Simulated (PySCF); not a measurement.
# BO (charge −1): what the fields show

```xyz
2

B     0.0000    0.0000   -0.7339
O     0.0000    0.0000    0.5051
```

These are results of PBE0/aug-pcseg-1, non-relativistic, at a bond length of 1.239 Å (PySCF 2.14.0), not measurements.

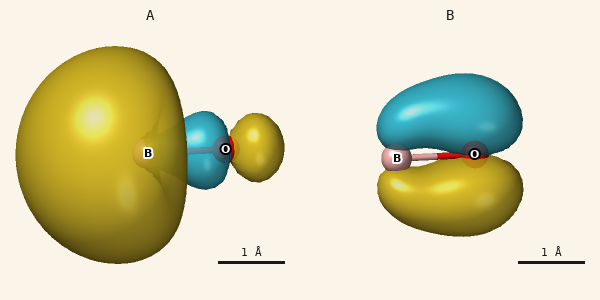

Figure 1. Two frontier orbitals, each drawn at the value that holds 80 % of its norm (yellow and cyan are the two phases), in no order; of a degenerate pair one member is drawn.

Label each orbital by symmetry, say whether it is occupied, and order them by energy.

Orbital B: π, occupied, −3.31 eV; mainly on O (85 %).
Orbital A: σ, occupied, −0.34 eV; mainly on B (100 %).

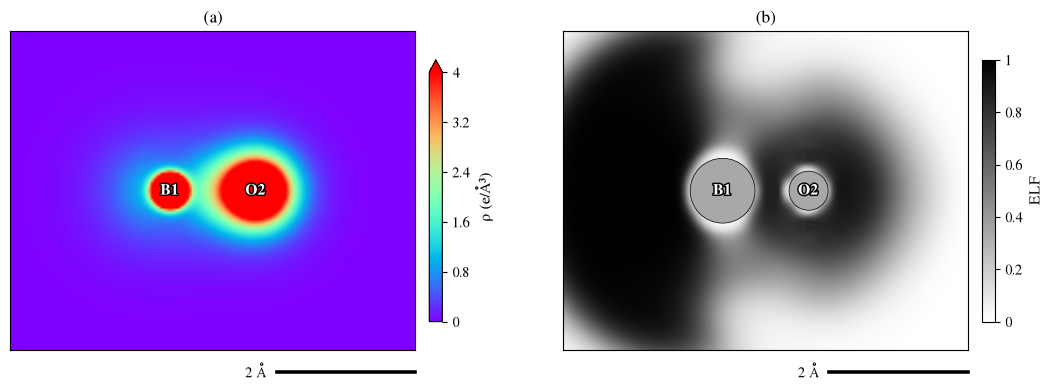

Figure 2. (a) electron density; (b) electron localisation function on a plane that holds the molecular axis. Grey discs cover the atomic cores in the ELF map.

Describe what can be read from this map.

- Atoms in the plane: B and O.
- B–O (1.24 Å): ρ is about 2.8 e/Å³ halfway; the ELF peaks at about 0.85 between the atoms (a polar covalent bond).
- The ELF also peaks beside O2 and B1, away from the bonds: lone-pair regions.

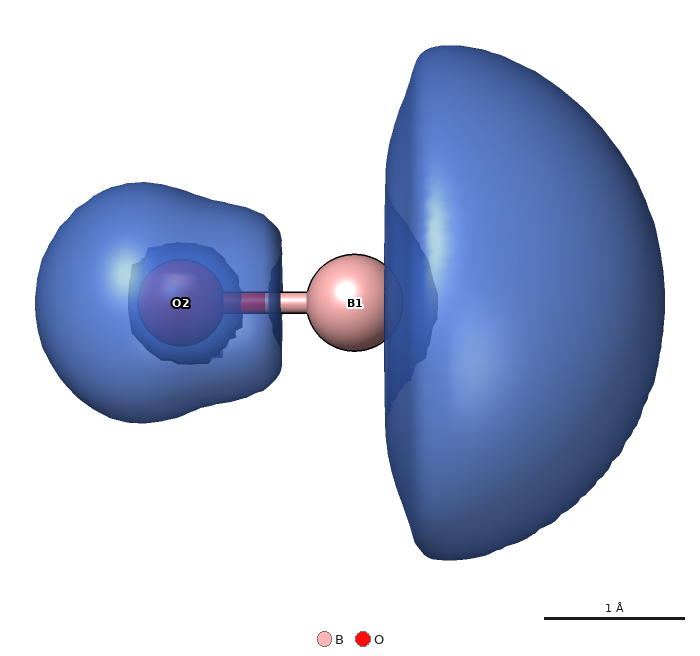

Figure 3. Isosurface of the electron localisation function at 0.75 (blue), seen from one side. Only the valence region is drawn (cores and ρ < 0.01 e/Å³ removed).

Identify the bonds, lone pairs and shells in this picture.

At this value the surface marks out one region on O in which the atom's valence shell and bonds are merged and one lobe on B, pointing away from the bonds (lone pairs).
